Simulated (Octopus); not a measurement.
**CH4 (methane), step by step**

Wanted: energy and forces (PZ81 LDA), then the response to a field (PZ81 LDA) of CH4 (methane). 

Program for the calculation: Octopus 16.4.

17 further runs of the same task are left out: 17 set aside as unsound or not needed.

**1. The structure to begin with**

CH4 has 5 atoms, charge 0, and is taken as a singlet. SMILES: `C`. The shape is that of a PBE0-D4/def2-TZVP optimisation.

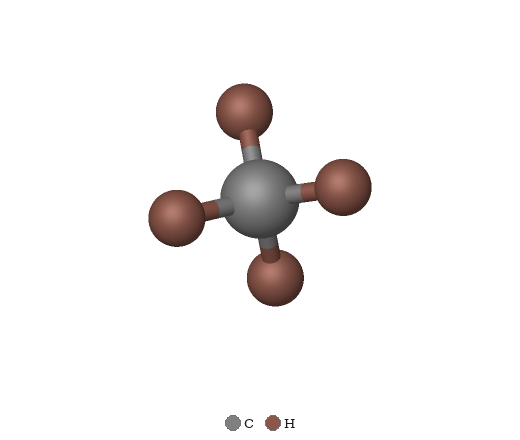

The structure, seen from a chosen angle (carbon grey, hydrogen brown).

**2. Energy and gradient at PZ81 LDA (scalar, in the pseudopotentials, pseudodojo_pbesol potentials, box margin 4 angstrom, extra states 0, grid spacing 0.22 angstrom, mix field default) (run 1)**

On the command line:

```sh
$ OMP_NUM_THREADS=1 octopus > gs.log
```

Log:

```text
Version                : 16.4
************************** Calculation Mode **************************
Input: [CalculationMode = gs]
Input: [SpinComponents = unpolarized]
******************************* Space ********************************
Octopus will run in 3 dimension(s).
Octopus will treat the system as periodic in 0 dimension(s).
Input: [AllElectronType = no]
Input: [PseudopotentialSet = pseudodojo_pbesol]
Reading Coordinates from Coordinates block
****************************** Species *******************************
  Species 'C'
    type             : pseudopotential
    file format      : UPF2
    valence charge   : 4.0
    atomic number    :   6
    form on file     : kleinman-bylander
    lmax             : 1
    llocal           : -1
    projectors per l : 2
    total projectors : 4
    application form : kleinman-bylander
    orbitals         :  4
    bound orbitals   :  4
  Species 'H'
    type             : pseudopotential
    file format      : UPF2
    valence charge   : 1.0
    atomic number    :   1
    form on file     : kleinman-bylander
    lmax             : 1
    llocal           : -1
    projectors per l : 2
    total projectors : 4
    application form : kleinman-bylander
    orbitals         :  1
    bound orbitals   :  1
These symmetry elements match no point group I know of. Sorry.
***************************** Symmetries *****************************
Symmetries have been disabled by SymmetriesCompute = false.
Input: [CurvMethod = curv_affine]
Input: [DerivativesStencil = stencil_star]
Input: [SmearingFunction = semiconducting]
Input: [SymmetrizeDensity = no]
******************************* States *******************************
Total electronic charge  =        8.000
Number of states         =        4
States block-size        =        4
************************** Parallelization ***************************
Info: Octopus will run in *serial*
******************************** Grid ********************************
Simulation Box:
  Type = minimum
  Radius  [A] =   4.000
Main mesh:
  Spacing [A] = ( 0.220, 0.220, 0.220)    volume/point [A^3] =      0.01065
  # inner mesh =      42346
  # total mesh =      65980
  Grid Cutoff [eV] =   776.921749    Grid Cutoff [Ry] =    57.102700
Input: [StatesPack = yes]
** Warning:
**   The XCFunctional that you selected does not match the one used
**   to generate the pseudopotentials.
Input: [StatesOrthogonalization = cholesky_serial]
**************************** Theory Level ****************************
Input: [TheoryLevel = kohn_sham]
Exchange-correlation:
  Exchange
    Slater exchange (LDA)
  Correlation
    Perdew & Zunger (Modified) (LDA)
****************************** Hartree *******************************
Input: [DressedOrbitals = no]
The chosen Poisson solver is 'interpolating scaling functions'
Input: [FilterPotentials = filter_TS]
Info: Pseudopotential for C
  Radii for localized parts:
    local part     =  1.1 A
    non-local part =  1.0 A
    orbitals       =  4.8 A
Info: Pseudopotential for H
  Radii for localized parts:
    local part     =  1.0 A
    non-local part =  0.8 A
    orbitals       =  4.6 A
Input: [RelativisticCorrection = non_relativistic]
Input: [DFTULevel = dft_u_none]
Input: [MagneticConstrain = 0]
****************** Approximate memory requirements *******************
Mesh
  global  :       0.5 MiB
  local   :       2.0 MiB
  total   :       2.5 MiB
States
  real    :       2.0 MiB (par_kpoints + par_states + par_domains)
  complex :       4.0 MiB (par_kpoints + par_states + par_domains)
Info: Generating external potential
      done.
Input: [InteractionTiming = timing_exact]
Info: Octopus initialization completed.
Info: Starting calculation mode.
Info: Allocating ground state wave-functions
      Block       1 contains       4 states:       1 -       4
Info: Ground-state allocation done.
**************************** Eigensolver *****************************
Input: [Eigensolver = cg]
Input: [Preconditioner = pre_filter]
Input: [PreconditionerFilterFactor = 0.5000]
Input: [SubspaceDiagonalization = standard]
Input: [MixField = potential] (what to mix during SCF cycles)
Input: [MixingScheme = broyden]
Info: Mixing uses    4 steps and restarts after   20 steps.
Input: [LCAOStart = lcao_states]
Input: [LCAOScaleFactor = 1.000]
Input: [LCAOMaximumOrbitalRadius = 10.58 A]
Info: Double-precision storage for     4 extra orbitals will be allocated.
Info: Unnormalized total charge =      7.998955
Info: Renormalized total charge =      8.000000
Info: Setting up Hamiltonian.
Info: Performing initial LCAO calculation with      8 orbitals.
Info: Getting Hamiltonian matrix elements.
Eigenvalues [eV]
 #st  Spin   Eigenvalue      Occupation
   1   --   -21.661660       2.000000
   2   --   -13.563667       2.000000
   3   --   -13.563125       2.000000
   4   --   -13.562628       2.000000
Info: Ground-state restart information will be written to 'restart/gs'.
Info: SCF using real wavefunctions.
Info: Starting SCF iteration.
*********************** SCF CYCLE ITER #    1 ************************
 etot  = -2.95803792E+02 abs_ev   =  8.26E+00 rel_ev   =  6.21E-02
 ediff =        1.09E+01 abs_dens =  2.54E+00 rel_dens =  3.17E-01
Converged eigenvectors: 0
#  State  Eigenvalue [eV]  Occupation    Error
      1      -22.720866    2.000000   ( 6.7E-02)
      2      -14.589099    2.000000   ( 7.8E-02)
      3      -14.586630    2.000000   ( 8.1E-02)
      4      -14.585377    2.000000   ( 8.0E-02)
                                                                     ^
*********************** SCF CYCLE ITER #    2 ************************
 etot  = -2.63890028E+02 abs_ev   =  2.11E+01 rel_ev   =  1.89E-01
 ediff =        1.17E+00 abs_dens =  5.11E-01 rel_dens =  6.38E-02
Converged eigenvectors: 0
#  State  Eigenvalue [eV]  Occupation    Error
      1      -19.867367    2.000000   ( 1.5E-02)
      2      -12.023742    2.000000   ( 1.4E-02)
      3      -12.021815    2.000000   ( 1.3E-02)
      4      -12.020493    2.000000   ( 1.3E-02)
                                                                     ^
[eigenvalue tables of the cycles between left out]
*********************** SCF CYCLE ITER #    3 ************************
 etot  = -2.16598060E+02 abs_ev   =  2.51E+01 rel_ev   =  2.90E-01
 ediff =        1.74E+00 abs_dens =  8.58E-01 rel_dens =  1.07E-01
*********************** SCF CYCLE ITER #    4 ************************
 etot  = -2.31450724E+02 abs_ev   =  8.37E+00 rel_ev   =  8.80E-02
 ediff =        5.46E-01 abs_dens =  3.14E-01 rel_dens =  3.92E-02
*********************** SCF CYCLE ITER #    5 ************************
 etot  = -2.29968732E+02 abs_ev   =  2.48E+00 rel_ev   =  2.67E-02
 ediff =        5.45E-02 abs_dens =  7.44E-02 rel_dens =  9.30E-03
*********************** SCF CYCLE ITER #    6 ************************
 etot  = -2.25689538E+02 abs_ev   =  2.22E+00 rel_ev   =  2.46E-02
 ediff =        1.57E-01 abs_dens =  7.89E-02 rel_dens =  9.86E-03
*********************** SCF CYCLE ITER #    7 ************************
 etot  = -2.26458643E+02 abs_ev   =  6.34E-01 rel_ev   =  6.96E-03
 ediff =        2.83E-02 abs_dens =  8.37E-03 rel_dens =  1.05E-03
*********************** SCF CYCLE ITER #    8 ************************
 etot  = -2.26625444E+02 abs_ev   =  3.98E-02 rel_ev   =  4.37E-04
 ediff =        6.13E-03 abs_dens =  6.90E-03 rel_dens =  8.62E-04
*********************** SCF CYCLE ITER #    9 ************************
 etot  = -2.26450765E+02 abs_ev   =  1.48E-01 rel_ev   =  1.62E-03
 ediff =        6.42E-03 abs_dens =  2.35E-03 rel_dens =  2.94E-04
*********************** SCF CYCLE ITER #   10 ************************
 etot  = -2.26446274E+02 abs_ev   =  3.12E-03 rel_ev   =  3.43E-05
 ediff =        1.65E-04 abs_dens =  2.91E-04 rel_dens =  3.63E-05
*********************** SCF CYCLE ITER #   11 ************************
 etot  = -2.26445681E+02 abs_ev   =  3.58E-03 rel_ev   =  3.94E-05
 ediff =        2.18E-05 abs_dens =  2.78E-04 rel_dens =  3.48E-05
*********************** SCF CYCLE ITER #   12 ************************
 etot  = -2.26469588E+02 abs_ev   =  1.28E-02 rel_ev   =  1.40E-04
 ediff =        8.79E-04 abs_dens =  4.27E-04 rel_dens =  5.34E-05
*********************** SCF CYCLE ITER #   13 ************************
 etot  = -2.26477303E+02 abs_ev   =  1.27E-03 rel_ev   =  1.39E-05
 ediff =        2.84E-04 abs_dens =  2.52E-04 rel_dens =  3.15E-05
*********************** SCF CYCLE ITER #   14 ************************
 etot  = -2.26489913E+02 abs_ev   =  1.09E-02 rel_ev   =  1.20E-04
 ediff =        4.63E-04 abs_dens =  1.37E-04 rel_dens =  1.72E-05
*********************** SCF CYCLE ITER #   15 ************************
 etot  = -2.26491119E+02 abs_ev   =  1.78E-03 rel_ev   =  1.96E-05
 ediff =        4.43E-05 abs_dens =  4.08E-05 rel_dens =  5.10E-06
*********************** SCF CYCLE ITER #   16 ************************
 etot  = -2.26496611E+02 abs_ev   =  4.02E-03 rel_ev   =  4.42E-05
 ediff =        2.02E-04 abs_dens =  6.15E-05 rel_dens =  7.69E-06
*********************** SCF CYCLE ITER #   17 ************************
 etot  = -2.26497234E+02 abs_ev   =  3.01E-04 rel_ev   =  3.30E-06
 ediff =        2.29E-05 abs_dens =  1.84E-05 rel_dens =  2.29E-06
*********************** SCF CYCLE ITER #   18 ************************
 etot  = -2.26495016E+02 abs_ev   =  1.35E-03 rel_ev   =  1.48E-05
 ediff =        8.15E-05 abs_dens =  3.26E-05 rel_dens =  4.07E-06
*********************** SCF CYCLE ITER #   19 ************************
 etot  = -2.26495179E+02 abs_ev   =  1.41E-04 rel_ev   =  1.55E-06
 ediff =        5.98E-06 abs_dens =  3.91E-06 rel_dens =  4.89E-07
*********************** SCF CYCLE ITER #   20 ************************
 etot  = -2.26495438E+02 abs_ev   =  1.18E-04 rel_ev   =  1.29E-06
 ediff =        9.53E-06 abs_dens =  6.31E-06 rel_dens =  7.88E-07
*********************** SCF CYCLE ITER #   21 ************************
 etot  = -2.26495305E+02 abs_ev   =  9.42E-05 rel_ev   =  1.04E-06
 ediff =        4.88E-06 abs_dens =  1.64E-06 rel_dens =  2.05E-07
*********************** SCF CYCLE ITER #   22 ************************
 etot  = -2.26495273E+02 abs_ev   =  9.70E-06 rel_ev   =  1.07E-07
 ediff =        1.18E-06 abs_dens =  8.58E-07 rel_dens =  1.07E-07
*********************** SCF CYCLE ITER #   23 ************************
 etot  = -2.26495271E+02 abs_ev   =  8.08E-08 rel_ev   =  8.88E-10
 ediff =        8.15E-08 abs_dens =  1.16E-07 rel_dens =  1.45E-08
Converged eigenvectors: 0
#  State  Eigenvalue [eV]  Occupation    Error
      1      -17.112417    2.000000   ( 2.3E-08)
      2       -9.457775    2.000000   ( 5.8E-09)
      3       -9.456751    2.000000   ( 7.3E-09)
      4       -9.455898    2.000000   ( 6.0E-09)
                                                                     ^
*********************** SCF CYCLE ITER #   24 ************************
 etot  = -2.26495273E+02 abs_ev   =  1.58E-06 rel_ev   =  1.73E-08
 ediff =        6.35E-08 abs_dens =  6.67E-08 rel_dens =  8.33E-09
Converged eigenvectors: 0
#  State  Eigenvalue [eV]  Occupation    Error
      1      -17.112417    2.000000   ( 1.6E-08)
      2       -9.457775    2.000000   ( 8.0E-09)
      3       -9.456751    2.000000   ( 7.7E-09)
      4       -9.455898    2.000000   ( 5.8E-09)
                                                                     ^
Info: SCF converged in   24 iterations
** Warning:
**   Some of the states are not fully converged!
Info: Number of matrix-vector products:        535
Octopus emitted 2 warnings.
```

Wall time 3 s (1 thread of Intel Xeon Platinum 8488C (Sapphire Rapids), shared host); peak memory 0.069 GiB.

[end of part 1 of 2]
